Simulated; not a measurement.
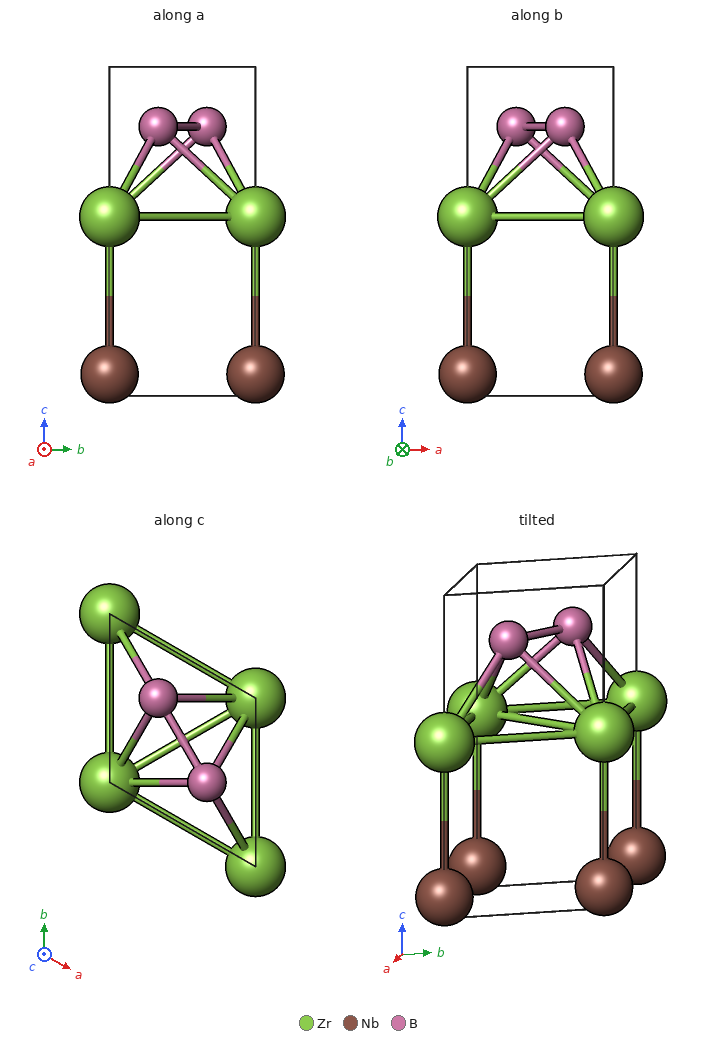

Drawn in the ball-and-stick manner and seen along the a axis, along the b axis, along the c axis and slightly off an axis. Thin lines show the conventional unit cell, with boundary atoms drawn in all their periodic places.

Lattice parameters: a = 3.156 Å, b = 3.156 Å, c = 6.161 Å, α = 90.00°, β = 90.00°, γ = 120.00°. Put a along x and b in the xy plane.

### Turn the picture into a POSCAR file, with free fractional coordinates to two decimals.

```
Zr Nb B
1.0
     3.156    0.000    0.000
    -1.578    2.733    0.000
     0.000    0.000    6.161
Zr Nb B
1 1 2
Direct
  0.00 0.00 0.54
  0.00 0.00 0.07
  0.3333 0.6667 0.82
  0.6667 0.3333 0.82
```

Origin of the cell: a random cell made by a generator, so it need not be a real form of the compound. Relaxation method: unnamed code, DFT PBE, scalar-relativistic, plane waves, PAW.

Run time: the PBE cell relaxation behind this (4 atoms in its input) took 2.2 min on one thread of Intel Xeon Platinum 8259CL (Skylake/Cascade Lake), with a peak memory of 0.59 GiB. The host was shared with other jobs. The program was a development build.
